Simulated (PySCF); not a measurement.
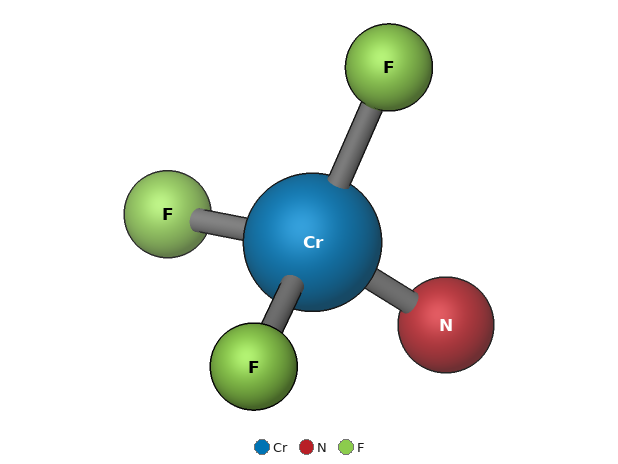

Charge 0, singlet. Computed geometry: PBE0/def2-SVP optimisation. Level of theory: RKS-based PBE0, Cr def2-SVP, N def2-SVP, F def2-SVP; non-relativistic; density fitting (PySCF 2.14.0).

Predict the main results.

The species is CrNF₃.
- dipole moment: 0.09 D
- HOMO energy (Kohn–Sham orbital): −10.76 eV
- LUMO energy (Kohn–Sham orbital): −4.73 eV
- HOMO–LUMO gap: 6.02 eV
- mean static polarisability: 28.9 bohr³

The search tried a few shapes and spins; others may lie lower.

Timing: the PySCF run behind this (5 atoms in its input) needed 20 s of wall time on 4 threads (processor not recorded).
